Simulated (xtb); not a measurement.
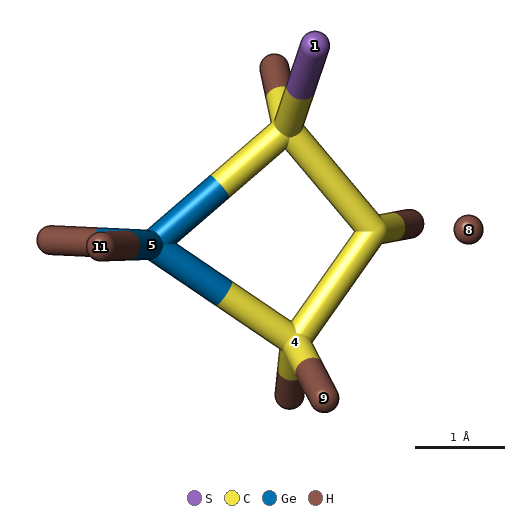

Fig. 1: The input geometry (stick view, seen at a tilt; atoms are numbered from 1 in the order of the input). Sticks mark near contacts. Bond lengths as drawn: C–C 1.54 to 1.55 Å, C–Ge 1.99 to 2.04 Å, C–H 1.09 Å, C–S 1.76 Å and Ge–H 1.51 to 1.52 Å.

**Energy and gradient calculation, with input and output: C₃H₇GeS**

C₃H₇GeS, multiplicity 2, computed with GFN2-xTB (xtb 6.7.1).

A bond length was changed on purpose from its optimised value.

The program's output
```
* xtb version 6.7.1
   ID    Z sym.   atoms
    1   16 s      1
    2    6 c      2-4
    3   32 ge     5
    4    1 h      6-12

           -------------------------------------------------
          |                Calculation Setup                |
           -------------------------------------------------

          program call               : xtb coord --chrg 0 --uhf 1 --json --gfn2 --grad
          coordinate file            : coord
          omp threads                :                     1

molecular fragmentation (1/2 indicates fragments):
111111121112
# atoms in fragment 1/2:    10     2
 fragment masses (1/2) :      145.76        2.02
CMA distance (Bohr)    :   1.299
constraining FC (au)   :  0.0500

           -------------------------------------------------
          |                 G F N 2 - x T B                 |
           -------------------------------------------------

      * Hamiltonian:
        H0-scaling (s, p, d)           1.850000    2.230000    2.230000
        zeta-weighting                 0.500000
      * Dispersion:
        s8                             2.700000
        a1                             0.520000
        a2                             5.000000
        s9                             5.000000
      * Repulsion:
        kExp                           1.500000    1.000000
        rExp                           1.000000
      * Coulomb:
        alpha                          2.000000
        third order                    shell-resolved
        anisotropic                    true
        a3                             3.000000
        a5                             4.000000
        cn-shift                       1.200000
        cn-exp                         4.000000
        max-rad                        5.000000

          ...................................................
          :                      SETUP                      :
          :.................................................:
          :  # basis functions                  39          :
          :  # atomic orbitals                  37          :
          :  # shells                           19          :
          :  # electrons                        29          :
          :  max. iterations                   250          :
          :  Hamiltonian                  GFN2-xTB          :
          :  restarted?                      false          :
          :  GBSA solvation                  false          :
          :  PC potential                    false          :
          :  electronic temp.          300.0000000     K    :
          :  accuracy                    1.0000000          :
          :  -> integral cutoff          0.2500000E+02      :
          :  -> integral neglect         0.1000000E-07      :
          :  -> SCF convergence          0.1000000E-05 Eh   :
          :  -> wf. convergence          0.1000000E-03 e    :
          :  Broyden damping             0.4000000          :
          :  net charge                          0          :
          :  unpaired electrons                  1          :
          ...................................................

 iter      E             dE          RMSdq      gap      omega  full diag
   1    -15.0717455 -0.150717E+02  0.494E+00    4.01       0.0  T
   2    -15.0542046  0.175409E-01  0.705E+00    4.71       1.0  T
   3    -15.1558546 -0.101650E+00  0.430E+00    4.37       1.0  T
   4    -15.1486722  0.718236E-02  0.386E+00    4.57       1.0  T
   5    -15.1744187 -0.257465E-01  0.858E-01    4.28       1.0  T
   6    -15.1750686 -0.649889E-03  0.382E-01    4.25       1.0  T
   7    -15.1752302 -0.161665E-03  0.277E-01    4.24       1.0  T
   8    -15.1752724 -0.421590E-04  0.302E-01    4.24       1.0  T
   9    -15.1753174 -0.449494E-04  0.181E-01    4.26       1.0  T
  10    -15.1753372 -0.198243E-04  0.315E-02    4.26       1.0  T
  11    -15.1753351  0.203979E-05  0.365E-02    4.26       1.0  T
  12    -15.1753374 -0.227002E-05  0.259E-02    4.26       1.1  T
  13    -15.1753376 -0.173849E-06  0.199E-02    4.26       1.5  T
  14    -15.1753379 -0.308962E-06  0.432E-03    4.26       6.7  T
  15    -15.1753379 -0.999150E-08  0.223E-03    4.26      12.9  T
  16    -15.1753379 -0.360761E-08  0.331E-04    4.26      87.2  T
  17    -15.1753379 -0.502940E-10  0.834E-05    4.26     346.3  T

   *** convergence criteria satisfied after 17 iterations ***

         #    Occupation            Energy/Eh            Energy/eV
      -------------------------------------------------------------
         1        2.0000           -0.6964801             -18.9522
       ...           ...                  ...                  ...
         9        2.0000           -0.4752284             -12.9316
        10        2.0000           -0.4657433             -12.6735
        11        2.0000           -0.4392482             -11.9526
        12        2.0000           -0.4261509             -11.5962
        13        2.0000           -0.4235869             -11.5264
        14        1.7785           -0.3583663              -9.7516
        15        1.2215           -0.3559779              -9.6867 (HOMO)
        16                         -0.1994574              -5.4275 (LUMO)
        17                         -0.1661695              -4.5217
        18                         -0.1537761              -4.1845
        19                         -0.1186853              -3.2296
        20                         -0.1063848              -2.8949
       ...                                ...                  ...
        37                          1.1367491              30.9325
      -------------------------------------------------------------
                  HL-Gap            0.1565205 Eh            4.2591 eV
             Fermi-level           -0.3174449 Eh           -8.6381 eV

 SCC (total)                   0 d,  0 h,  0 min,  0.013 sec
 SCC setup                      ...        0 min,  0.000 sec (  0.790%)
 Dispersion                     ...        0 min,  0.000 sec (  0.445%)
 classical contributions        ...        0 min,  0.000 sec (  0.093%)
 integral evaluation            ...        0 min,  0.001 sec ( 11.122%)
 iterations                     ...        0 min,  0.008 sec ( 63.192%)
 molecular gradient             ...        0 min,  0.003 sec ( 23.022%)
 printout                       ...        0 min,  0.000 sec (  1.229%)

         :::::::::::::::::::::::::::::::::::::::::::::::::::::
         ::                     SUMMARY                     ::
         :::::::::::::::::::::::::::::::::::::::::::::::::::::
         :: total energy             -15.049581786085 Eh    ::
         :: gradient norm              0.097240181674 Eh/a0 ::
         :: HOMO-LUMO gap              4.259138768297 eV    ::
         ::.................................................::
         :: SCC energy               -15.175323657696 Eh    ::
         :: -> isotropic ES            0.004830659016 Eh    ::
         :: -> anisotropic ES          0.000559104088 Eh    ::
         :: -> anisotropic XC          0.008697433616 Eh    ::
         :: -> dispersion             -0.008614290253 Eh    ::
         :: repulsion energy           0.125741871611 Eh    ::
         :: add. restraining           0.000000000000 Eh    ::
         :: total charge               0.000000000000 e     ::
         :::::::::::::::::::::::::::::::::::::::::::::::::::::

           -------------------------------------------------
          |                Property Printout                |
           -------------------------------------------------

    * Orbital Energies and Occupations

         #    Occupation            Energy/Eh            Energy/eV
      -------------------------------------------------------------
         1        2.0000           -0.6964801             -18.9522
       ...           ...                  ...                  ...
         3        2.0000           -0.6174075             -16.8005
         4        2.0000           -0.5963981             -16.2288
         5        2.0000           -0.5543105             -15.0836
         6        2.0000           -0.5276327             -14.3576
         7        2.0000           -0.5073620             -13.8060
         8        2.0000           -0.4843220             -13.1791
         9        2.0000           -0.4752284             -12.9316
        10        2.0000           -0.4657433             -12.6735
        11        2.0000           -0.4392482             -11.9526
        12        2.0000           -0.4261509             -11.5962
        13        2.0000           -0.4235869             -11.5264
        14        1.7785           -0.3583663              -9.7516
        15        1.2215           -0.3559779              -9.6867 (HOMO)
        16                         -0.1994574              -5.4275 (LUMO)
        17                         -0.1661695              -4.5217
        18                         -0.1537761              -4.1845
        19                         -0.1186853              -3.2296
        20                         -0.1063848              -2.8949
        21                         -0.0922746              -2.5109
        22                          0.0021573               0.0587
        23                          0.0098775               0.2688
        24                          0.0180618               0.4915
        25                          0.0327137               0.8902
        26                          0.0365369               0.9942
       ...                                ...                  ...
        37                          1.1367491              30.9325
      -------------------------------------------------------------
                  HL-Gap            0.1565205 Eh            4.2591 eV
             Fermi-level           -0.3174449 Eh           -8.6381 eV

     #   Z          covCN         q      C6AA      α(0)
     1  16          1.098    -0.252   149.944    20.708
     2   6          3.755     0.001    20.623     6.475
     3   6          3.662    -0.031    21.412     6.638
     4   6          3.718    -0.096    22.465     6.771
     5  32          3.998     0.152   168.478    23.291
     6   1          0.925     0.039     2.465     2.455
     7   1          0.925     0.039     2.465     2.455
     8   1          0.494    -0.003     4.860     3.779
     9   1          0.925     0.058     2.228     2.334
    10   1          0.925     0.049     2.338     2.391
    11   1          0.936     0.032     2.563     2.503
    12   1          0.934     0.015     2.811     2.621

 Mol. C6AA /au·bohr⁶  :       2558.320499
 Mol. C8AA /au·bohr⁸  :     105154.399693
 Mol. α(0) /au        :         82.423343

Wiberg/Mayer (AO) data.
largest (>0.10) Wiberg bond orders for each atom

 ---------------------------------------------------------------------------
     #   Z sym  total        # sym  WBO       # sym  WBO       # sym  WBO
 ---------------------------------------------------------------------------
     1  16      1.306 --     2      1.142
     2   6      3.941 --     1      1.142     3      1.001     6      0.951
                             5      0.735
     3   6      3.970 --     4      1.005     2      1.001     7      0.979
                             8      0.955
     4   6      3.984 --     3      1.005    10      0.962     9      0.961
                             5      0.883
     5  32      3.405 --     4      0.883    11      0.823    12      0.816
                             2      0.735
     6   1      0.987 --     2      0.951
     7   1      0.997 --     3      0.979
     8   1      1.000 --     3      0.955
     9   1      0.996 --     4      0.961
    10   1      0.997 --     4      0.962
    11   1      0.998 --     5      0.823
    12   1      0.995 --     5      0.816
 ---------------------------------------------------------------------------

Topologies differ in total number of bonds
Writing topology from bond orders to xtbtopo.mol

molecular dipole:
                 x           y           z       tot (Debye)
 q only:        0.683      -1.085      -0.689
   full:        0.308      -1.375      -0.631       3.925
molecular quadrupole (traceless):
                xx          xy          yy          xz          yz          zz
 q only:        4.247       0.577      -3.566       0.050      -3.993      -0.680
  q+dip:        3.141       0.797      -3.907       1.058      -6.936       0.766
   full:        3.276       0.674      -4.431      -0.134      -5.737       1.155

           -------------------------------------------------
          | TOTAL ENERGY              -15.049581786085 Eh   |
          | GRADIENT NORM               0.097240181674 Eh/α |
          | HOMO-LUMO GAP               4.259138768297 eV   |
           -------------------------------------------------

------------------------------------------------------------------------
------------------------------------------------------------------------
 total:
 *  cpu-time:     0 d,  0 h,  0 min,  0.024 sec
 * ratio c/w:     1.000 speedup
 SCF:
 *  cpu-time:     0 d,  0 h,  0 min,  0.013 sec
 * ratio c/w:     1.000 speedup
```

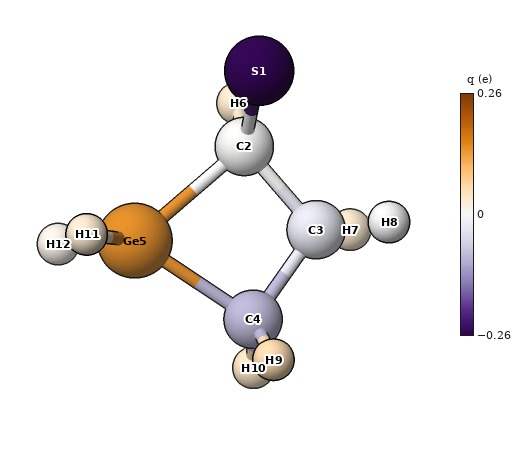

Fig. 2: Mulliken charges, as the colour of each atom (ball-and-stick view, seen at a tilt; atoms are numbered from 1 in the order of the input). By element: S −0.25, C −0.10 to 0.00, Ge +0.15 and H 0.00 to +0.06 e.

This output came from the following input.

Input file (coord)
```
$coord
     -0.189953380321      3.653698534562      2.830524386045  s
      0.132906328071      0.393221770917      2.248469842399  c
     -1.697935930511     -0.739234403788      0.291129317034  c
      0.063496687514     -1.490135976669     -1.914010995053  c
      3.129974167205     -0.299740798984     -0.073172085272  ge
      0.182927378590     -0.619255692135      4.040213667463  h
     -2.691421646011     -2.364209898354      1.075403453276  h
     -3.525624236192      1.064010294471     -0.464570270478  h
     -0.349654135113     -0.462389526530     -3.645774912922  h
      0.010508766979     -3.502939963792     -2.331753852163  h
      4.526273903430      2.003476298971     -1.000139441184  h
      5.047762724781     -2.213731007050      0.861902195716  h
$end
```

Launch command:
```bash
xtb coord --chrg 0 --uhf 1 --json --gfn2 --grad | tee xtb.out
```

Key numbers

- outcome: converged
- electrons treated: 29
- total energy: −15.049582 hartree
- dispersion energy: −0.008614 hartree
- basis functions: 39
- largest force: 3.992 eV/Å
- dipole moment: 3.92 D
- hardware: 1 thread of Arm Neoverse N1, 98 GiB of memory available, shared host
- peak memory: 0.07 GiB
